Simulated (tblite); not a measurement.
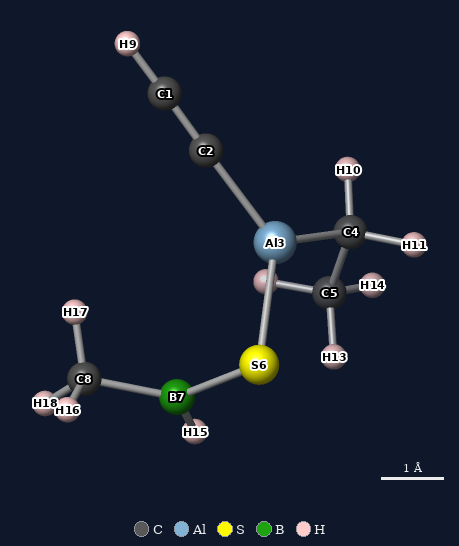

Figure 1. The starting structure (ball-and-stick view, seen at a tilt; atoms are numbered from 1 in the order of the input). Sticks mark near contacts.

Run report: C5H10AlBS, geometry relaxation (part 1 of 2)

C5H10AlBS, SMILES C#[C][Al]([CH2]C)[S]BC, computed with GFN2-xTB geometry optimisation, gas phase (tblite 0.8.0).

It belongs to a series of runs on one base structure; here: H on Al replaced by C2H5.

The input:
```
{"job": {"kind": "relax", "xc": "GFN2-xTB", "basis": "xTB"}, "charge": 0, "multiplicity": 1}
C      0.459400     3.582500     0.044500
C      0.556100     2.434700     0.360400
Al     0.743200     0.566900     0.894000
C      2.272800    -0.509600     0.216500
C      1.794500    -1.689000    -0.615900
S     -0.904800    -0.418900     2.107100
B     -1.853200    -0.896900     0.556400
C     -2.954100     0.077200    -0.025100
H      0.358900     4.596600    -0.238700
H      2.931100     0.136400    -0.375800
H      2.840000    -0.899800     1.097000
H      1.220800    -1.322500    -1.500600
H      1.145600    -2.360700    -0.010900
H      2.676200    -2.265500    -0.988200
H     -1.634800    -1.924700     0.034200
H     -3.752100     0.241700     0.744400
H     -2.494400     1.046300    -0.296500
H     -3.414000    -0.388300    -0.934300
```

The first line tells a small driver script what to run in tblite; the rest is the geometry in Å.

Launch command:
```bash
OMP_NUM_THREADS=1 python <driver script> task.json out
```

The program's output:
```
step      E/eV     max force
  0    -579.08189    1.867
  1    -579.12763    4.252
  2    -579.25090    0.733
  3    -579.27739    0.409
  4    -579.29109    0.219
  5    -579.29539    0.189
  6    -579.30203    0.219
  7    -579.30671    0.218
  8    -579.31087    0.173
  9    -579.31328    0.112
 10    -579.31501    0.114
 11    -579.31633    0.104
 12    -579.31750    0.100
 13    -579.31843    0.099
 14    -579.31918    0.081
 15    -579.31979    0.076
 16    -579.32030    0.058
 17    -579.32072    0.060
 18    -579.32115    0.065
 19    -579.32168    0.076
 20    -579.32243    0.103
 21    -579.32345    0.126
 22    -579.32466    0.127
 23    -579.32605    0.106
 24    -579.32791    0.149
 25    -579.33066    0.205
 26    -579.33440    0.224
 27    -579.33886    0.181
 28    -579.34387    0.168
 29    -579.34932    0.192
 30    -579.35581    0.270
 31    -579.35654    0.549
 32    -579.36811    0.287
 33    -579.37318    0.181
 34    -579.38057    0.288
 35    -579.38408    0.191
 36    -579.38908    0.168
 37    -579.39796    0.148
 38    -579.40106    0.319
 39    -579.40397    0.187
 40    -579.40877    0.247
 41    -579.41261    0.209
 42    -579.41634    0.158
 43    -579.41948    0.194
 44    -579.42360    0.201
 45    -579.42803    0.174
 46    -579.43294    0.246
 47    -579.43719    0.350
 48    -579.44438    0.226
 49    -579.45501    0.294
 50    -579.46298    0.241
 51    -579.47154    0.242
 52    -579.47714    0.292
 53    -579.48604    0.247
 54    -579.49561    0.247
 55    -579.50190    0.263
 56    -579.50989    0.202
 57    -579.51500    0.257
 58    -579.51973    0.211
 59    -579.52419    0.145
 60    -579.52965    0.152
 61    -579.53280    0.175
 62    -579.53685    0.141
 63    -579.53936    0.118
 64    -579.54178    0.134
 65    -579.54395    0.125
 66    -579.54598    0.108
 67    -579.54754    0.097
 68    -579.54889    0.093
 69    -579.55036    0.106
 70    -579.55212    0.103
 71    -579.55357    0.108
 72    -579.55445    0.111
 73    -579.55523    0.091
 74    -579.55631    0.075
 75    -579.55768    0.100
 76    -579.55911    0.102
 77    -579.56030    0.104
 78    -579.56126    0.067
 79    -579.56230    0.065
 80    -579.56362    0.070
 81    -579.56474    0.065
 82    -579.56546    0.060
 83    -579.56603    0.061
 84    -579.56651    0.052
 85    -579.56687    0.046
 86    -579.56714    0.035
 87    -579.56736    0.039
 88    -579.56759    0.042
 89    -579.56792    0.036
 90    -579.56831    0.044
 91    -579.56870    0.051
 92    -579.56907    0.054
 93    -579.56954    0.058
 94    -579.57027    0.059
 95    -579.57122    0.066
 96    -579.57214    0.070
 97    -579.57288    0.060
 98    -579.57344    0.056
 99    -579.57384    0.041
100    -579.57412    0.039
101    -579.57433    0.042
102    -579.57450    0.039
103    -579.57464    0.027
104    -579.57475    0.026
105    -579.57484    0.022
106    -579.57491    0.024
107    -579.57496    0.019
108    -579.57501    0.016
109    -579.57507    0.015
110    -579.57512    0.016
111    -579.57517    0.019
112    -579.57522    0.020
113    -579.57531    0.019
114    -579.57543    0.028
115    -579.57555    0.033
116    -579.57570    0.035
117    -579.57594    0.040
118    -579.57643    0.072
119    -579.57722    0.107
120    -579.57816    0.093
121    -579.57906    0.080
122    -579.57902    0.156
123    -579.58008    0.154
124    -579.58081    0.062
125    -579.58137    0.047
126    -579.58223    0.158
127    -579.58289    0.032
128    -579.58315    0.030
129    -579.58343    0.107
130    -579.58372    0.076
131    -579.58410    0.046
132    -579.58485    0.041
133    -579.58549    0.120
134    -579.58606    0.059
135    -579.58658    0.035
136    -579.58678    0.118
137    -579.58721    0.049
138    -579.58756    0.034
139    -579.58850    0.090
140    -579.58896    0.079
141    -579.58972    0.057
142    -579.59047    0.079
143    -579.59134    0.068
144    -579.59180    0.071
145    -579.59239    0.037
146    -579.59275    0.037
147    -579.59296    0.061
148    -579.59310    0.040
149    -579.59324    0.037
150    -579.59342    0.024
151    -579.59353    0.024
152    -579.59363    0.019
153    -579.59368    0.018
154    -579.59372    0.017
155    -579.59378    0.021
156    -579.59385    0.023
157    -579.59395    0.024
158    -579.59411    0.024
159    -579.59436    0.038
160    -579.59473    0.056
161    -579.59518    0.058
162    -579.59558    0.045
163    -579.59588    0.032
164    -579.59615    0.034
165    -579.59646    0.047
166    -579.59674    0.050
167    -579.59692    0.036
168    -579.59702    0.022
169    -579.59708    0.020
170    -579.59714    0.017
171    -579.59719    0.016
172    -579.59723    0.020
173    -579.59728    0.019
174    -579.59733    0.022
175    -579.59741    0.028
176    -579.59752    0.031
177    -579.59764    0.032
178    -579.59776    0.030
179    -579.59787    0.022
180    -579.59795    0.018
181    -579.59802    0.018
182    -579.59807    0.018
183    -579.59812    0.014
184    -579.59815    0.014
185    -579.59818    0.012
186    -579.59821    0.012
187    -579.59824    0.013
188    -579.59828    0.012
189    -579.59834    0.016
190    -579.59846    0.024
191    -579.59863    0.030
192    -579.59887    0.037
193    -579.59912    0.033
194    -579.59935    0.040
195    -579.59956    0.035
196    -579.59973    0.029
197    -579.59989    0.033
198    -579.59999    0.027
199    -579.60008    0.016
200    -579.60013    0.017
201    -579.60016    0.023
202    -579.60022    0.024
203    -579.60030    0.038
204    -579.60041    0.039
205    -579.60058    0.058
206    -579.60089    0.074
207    -579.60158    0.085
208    -579.60259    0.102
209    -579.59191    0.435
210    -579.60421    0.122
211    -579.60512    0.073
212    -579.60697    0.164
213    -579.60729    0.075
214    -579.60817    0.051
215    -579.60885    0.114
216    -579.60965    0.084
217    -579.61020    0.154
218    -579.61062    0.118
219    -579.61043    0.212
220    -579.61104    0.131
221    -579.61138    0.036
222    -579.61148    0.040
223    -579.61161    0.028
224    -579.61177    0.044
225    -579.61186    0.037
226    -579.61196    0.029
227    -579.61205    0.028
228    -579.61212    0.019
229    -579.61216    0.017
230    -579.61221    0.016
231    -579.61225    0.015
232    -579.61229    0.015
233    -579.61235    0.018
234    -579.61240    0.018
235    -579.61246    0.017
236    -579.61252    0.019
237    -579.61258    0.018
238    -579.61259    0.032
239    -579.61258    0.045
240    -579.61270    0.017
241    -579.61273    0.014
242    -579.61283    0.013
243    -579.61289    0.017
244    -579.61298    0.020
245    -579.61307    0.026
246    -579.61314    0.019
247    -579.61324    0.027
248    -579.61333    0.019
249    -579.61349    0.027
250    -579.61357    0.021
251    -579.61367    0.019
252    -579.61388    0.034
253    -579.61399    0.031
254    -579.61413    0.019
255    -579.61421    0.020
256    -579.61430    0.022
257    -579.61437    0.018
258    -579.61443    0.016
259    -579.61446    0.015
260    -579.61450    0.017
261    -579.61454    0.016
262    -579.61458    0.016
263    -579.61462    0.016
264    -579.61466    0.012
265    -579.61468    0.011
266    -579.61470    0.012
267    -579.61472    0.009
```

Trajectory as extended XYZ (Å, eV, eV/Å), 12 of the 268 frames kept, from step=0 to step=267:
```
18
Properties=species:S:1:pos:R:3:forces:R:3 step=0 energy=-579.08189
C     0.4594    3.5825    0.0445   -0.2220   1.7900  -0.4810
C     0.5561    2.4347    0.3604    0.0460  -1.7490   0.5780
Al    0.7432    0.5669    0.8940   -0.7050  -0.1220   0.3210
C     2.2728   -0.5096    0.2165   -0.0130   0.1660   0.8010
C     1.7945   -1.6890   -0.6159    0.0480  -0.6260  -0.6760
S    -0.9048   -0.4189    2.1071    0.0580   0.0700  -1.3600
B    -1.8532   -0.8969    0.5564    0.3960   0.4410   0.6560
C    -2.9541    0.0772   -0.0251   -0.2840  -0.5050  -0.0690
H     0.3589    4.5966   -0.2387    0.0420  -0.0540   0.0060
H     2.9311    0.1364   -0.3758    0.1430  -0.1290   0.1220
H     2.8400   -0.8998    1.0970    0.0820   0.1400  -0.5420
H     1.2208   -1.3225   -1.5006    0.3340  -0.4080   0.6010
H     1.1456   -2.3607   -0.0109    0.3870   0.3760  -0.4940
H     2.6762   -2.2655   -0.9882   -0.7290   0.2050   0.2090
H    -1.6348   -1.9247    0.0342    0.0480   0.0040   0.1900
H    -3.7521    0.2417    0.7444    0.6460   0.0990  -0.8030
H    -2.4944    1.0463   -0.2965   -0.4820  -0.3780   0.1810
H    -3.4140   -0.3883   -0.9343    0.2040   0.6780   0.7600
18
Properties=species:S:1:pos:R:3:forces:R:3 step=24 energy=-579.32791
C     0.3851    3.6214    0.0683   -0.0010  -0.0450   0.0100
C     0.4819    2.4603    0.4010    0.0360   0.0400  -0.0200
Al    0.7608    0.5862    0.8594   -0.0800   0.0400  -0.0190
C     2.3096   -0.5260    0.2401   -0.0040  -0.0330  -0.0340
C     1.8277   -1.7166   -0.6168    0.0470   0.0010   0.0110
S    -0.8836   -0.3780    1.9593    0.1440  -0.0320  -0.0240
B    -1.8585   -0.8961    0.5369   -0.0320  -0.0100   0.0890
C    -2.9396    0.0803   -0.0410   -0.0460   0.0460  -0.0150
H     0.3018    4.6336   -0.2203   -0.0260  -0.0130   0.0220
H     2.9955    0.0833   -0.3627   -0.0320   0.0500   0.0070
H     2.9238   -0.9212    1.0625   -0.0130  -0.0390   0.0180
H     1.2821   -1.3659   -1.4956    0.0110  -0.0270   0.0610
H     1.1661   -2.3703   -0.0438    0.0190   0.0630  -0.0310
H     2.6765   -2.3083   -0.9594   -0.0090  -0.0460  -0.0060
H    -1.7574   -1.9996    0.1557    0.0190  -0.0190   0.0120
H    -3.7026    0.2562    0.7171   -0.0520  -0.0070   0.0300
H    -2.5351    1.0670   -0.2682    0.0460   0.0180  -0.0310
H    -3.4428   -0.2999   -0.9242   -0.0280   0.0140  -0.0810
18
Properties=species:S:1:pos:R:3:forces:R:3 step=49 energy=-579.45501
C     0.0845    3.6618    0.1886   -0.0270   0.1030  -0.0010
C     0.4237    2.5027    0.2628    0.0430  -0.2890   0.0310
Al    0.8596    0.6137    0.4935   -0.0880  -0.0010   0.0340
C     2.4810   -0.5146    0.1243   -0.0510  -0.1000  -0.1020
C     2.0488   -1.8012   -0.6123    0.0620  -0.0820  -0.0820
S    -0.5531   -0.8340    1.4282   -0.2270   0.0480   0.0020
B    -2.1746   -0.9335    0.7164   -0.0590  -0.0190   0.0230
C    -2.9171    0.2470   -0.0229    0.0430  -0.0180  -0.0700
H    -0.1884    4.6769    0.1136   -0.0200   0.0580  -0.0130
H     3.2674   -0.0407   -0.4737    0.0270   0.1290   0.0920
H     2.9521   -0.8224    1.0705    0.0340   0.0630  -0.0010
H     1.6799   -1.5603   -1.6107   -0.0270  -0.0500   0.0240
H     1.2626   -2.3334   -0.0727    0.0540   0.0900  -0.0320
H     2.8930   -2.4811   -0.7190    0.0400  -0.0370  -0.0260
H    -2.7217   -1.9700    0.8416    0.0710   0.1310   0.0620
H    -3.8278    0.5236    0.5088    0.0450  -0.0080   0.0660
H    -2.3262    1.1516   -0.1626    0.0830   0.0170   0.0650
H    -3.2523   -0.0798   -1.0061   -0.0040  -0.0360  -0.0710
18
Properties=species:S:1:pos:R:3:forces:R:3 step=73 energy=-579.55523
C     0.0080    3.4866    0.2330   -0.0170   0.0230   0.0050
C     0.1970    2.2907    0.2668    0.0110  -0.0660   0.0610
Al    0.6243    0.3963    0.4612    0.0440   0.0040  -0.0220
C     2.3791   -0.4767    0.0374    0.0060  -0.0220  -0.0180
C     2.2271   -1.8280   -0.6904    0.0180   0.0080   0.0000
S    -0.7112   -1.0977    1.4468    0.0200   0.0270   0.0030
B    -2.3809   -0.8519    0.9214    0.0350   0.0440   0.0170
C    -2.7991    0.3234   -0.0416   -0.0020   0.0090  -0.0050
H    -0.1644    4.5275    0.1880   -0.0030  -0.0230  -0.0130
H     3.0409    0.1787   -0.5429   -0.0040   0.0140   0.0060
H     2.9132   -0.6583    0.9837   -0.0060  -0.0170  -0.0020
H     1.9363   -1.6715   -1.7291   -0.0240  -0.0100   0.0190
H     1.4602   -2.4410   -0.2117    0.0440   0.0190  -0.0020
H     3.1632   -2.3867   -0.6805    0.0000   0.0020  -0.0090
H    -3.1605   -1.6259    1.3237   -0.0490  -0.0190  -0.0080
H    -3.7275    0.7935    0.2746   -0.0530   0.0160  -0.0080
H    -2.0378    1.1024   -0.1233    0.0160   0.0320  -0.0160
H    -2.9767   -0.0553   -1.0489   -0.0350  -0.0390  -0.0050
18
Properties=species:S:1:pos:R:3:forces:R:3 step=97 energy=-579.57288
C    -0.0331    3.4239    0.2805   -0.0100   0.0000   0.0160
C     0.2279    2.2451    0.3761    0.0020   0.0160  -0.0090
Al    0.6668    0.3535    0.5062   -0.0210  -0.0210  -0.0260
C     2.4197   -0.5009    0.0439    0.0150  -0.0010   0.0050
C     2.2881   -1.8405   -0.7065    0.0040   0.0100   0.0050
S    -0.7593   -1.0807    1.4378    0.0060  -0.0260   0.0180
B    -2.4324   -0.7642    0.9521    0.0280   0.0490  -0.0190
C    -2.8340    0.3530   -0.0877   -0.0130  -0.0120   0.0000
H    -0.2607    4.4512    0.2016   -0.0010   0.0130   0.0000
H     3.0429    0.1879   -0.5417   -0.0110   0.0200  -0.0190
H     2.9912   -0.6831    0.9665    0.0090  -0.0230   0.0260
H     1.8691   -1.6835   -1.7003   -0.0100  -0.0170   0.0070
H     1.6292   -2.5199   -0.1634    0.0100   0.0140  -0.0120
H     3.2595   -2.3229   -0.8188   -0.0090  -0.0050   0.0040
H    -3.2334   -1.4752    1.4275   -0.0190   0.0170  -0.0210
H    -3.7399    0.8826    0.2064    0.0470   0.0070   0.0280
H    -2.0442    1.0891   -0.2626   -0.0480  -0.0230  -0.0030
H    -3.0660   -0.1090   -1.0493    0.0220  -0.0180   0.0000
```

Time and hardware: the GFN2-xTB geometry optimisation behind this (18 atoms in its input) took 4.2 s on one thread of Arm Neoverse N1, with a peak memory of 0.18 GiB. The host was shared with other jobs.
